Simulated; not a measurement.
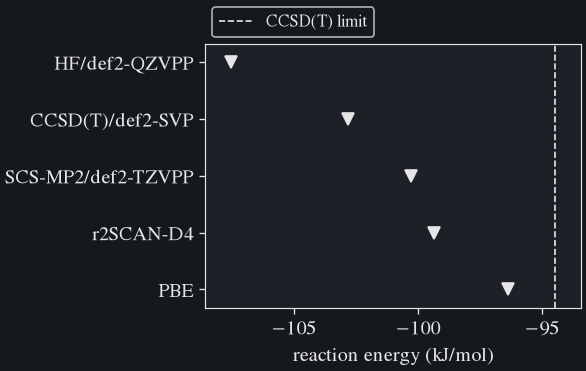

Electronic reaction energy of CH₆BNO₂ (NB(O)CO) + HCl (Cl) → BNH₃OCl (NB(O)Cl) + CH₄O (CO) (SMILES in brackets) at several levels (functionals in def2-TZVPP unless a basis is named), isolated molecules at PBE0-D4 triple-zeta geometries, minima by their frequencies, no zero-point or thermal terms. The line is frozen-core CCSD(T) at the basis limit (MP2 extrapolated from triple and quadruple zeta, plus CCSD(T) less MP2 in a smaller set). No dispersion term is added to PBE. The distance of CCSD(T)/def2-SVP and SCS-MP2/def2-TZVPP to the limit includes basis error.

Question: Which level comes closest to the line (CCSD(T) limit), and which misses most?

Answer: Closest PBE (−96.4 kJ/mol), against −94.5 kJ/mol; farthest HF/def2-QZVPP (−107.5 kJ/mol).

Question: What range do the values span, the line included?

Answer: From −107.5 kJ/mol (HF/def2-QZVPP) to −94.5 kJ/mol (CCSD(T) limit).

Caveats: one conformer of each flexible molecule.
